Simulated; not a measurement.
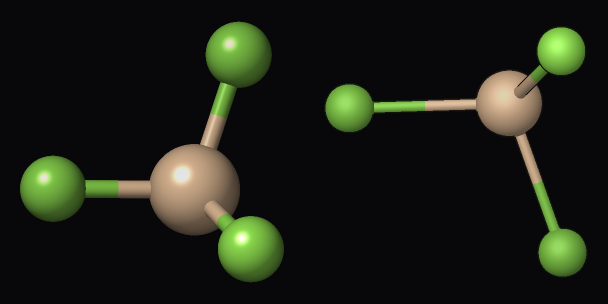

The same structure drawn twice, from different directions. Colours: fluorine green, silicon light orange.

Charge 0, doublet. Computed geometry: PBE0-D4/def2-TZVP optimisation. No frequency run is at hand to confirm it as a minimum.

**Give the formula.**

SiF₃, 4 atoms: 1 silicon and 3 fluorine.

**Count the bonded pairs by element.**

3 F–Si. Sticks follow a distance rule.

**How many sets of symmetry-equivalent atoms are there?**

2: 3 F, 1 Si.

Run time: the PBE0-D4/def2-TZVP run behind this (4 atoms in its input) needed 15 s on 2 threads of Arm Neoverse V1. The host was shared, and the program was a development build.
